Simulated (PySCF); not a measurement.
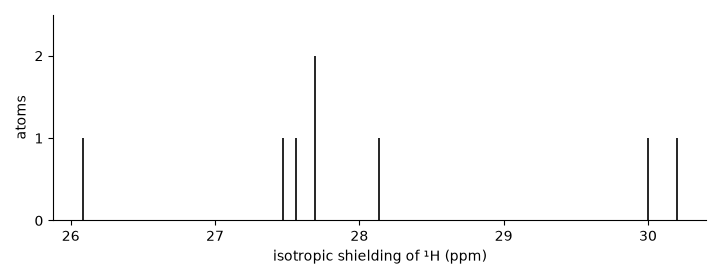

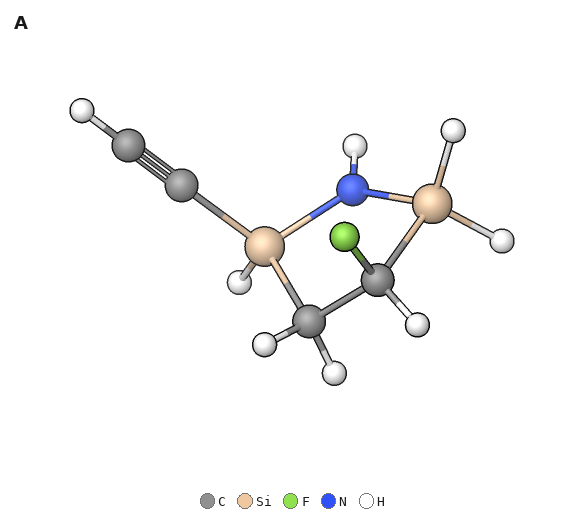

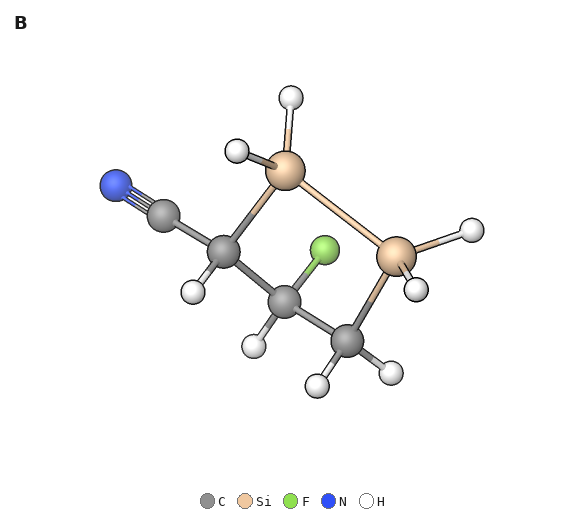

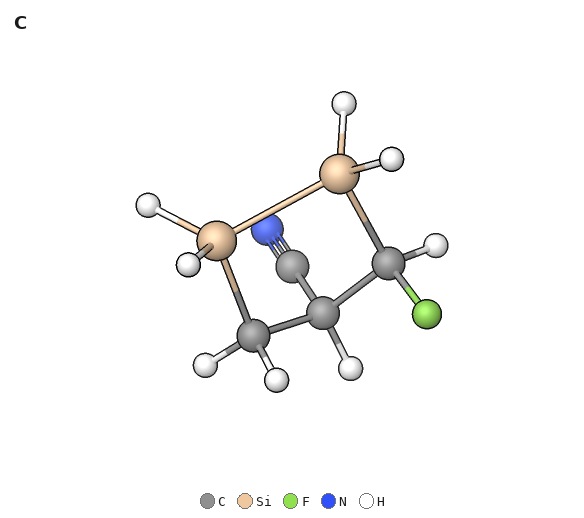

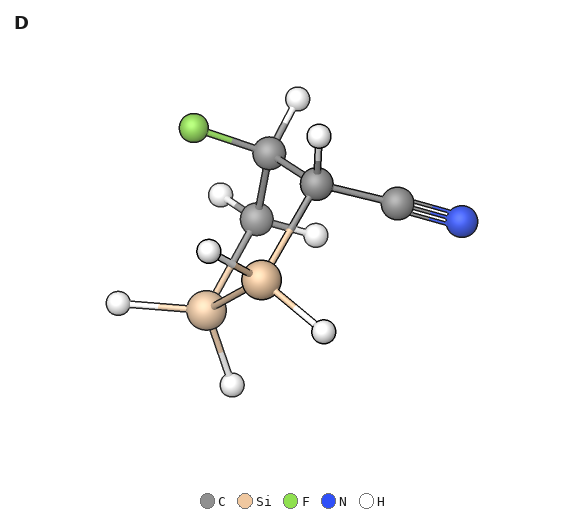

The sticks are computed shieldings of one of the molecules, for one fixed geometry (GFN2-xTB) with near-equal lines merged to their mean. Low shielding means a high chemical shift. Method: GIAO PBE0/pcSseg-1 NMR shielding, non-relativistic, gas phase (PySCF 2.14.0).

**Match the spectrum to a structure.**

C, `N#C[C@@H]1C[SiH2][SiH2][C@H]1F`. Its 8 H atoms give lines at 26.08, 27.47, 27.56, 27.69 (2 atoms), 28.14, 30.00, 30.20 ppm.

The geometry is semi-empirical. Around Si such bond lengths and angles can be off by a tenth of an ångström or more and by several degrees, and values that hang on the shape move with them.

Timing: 4 timed runs behind this (PBE0/pcSseg-1 NMR shielding; inputs of 16 atoms) took 41 to 57 s of wall time each, on one thread of Intel Xeon Platinum 8488C. The hosts were shared, so the times are rough.
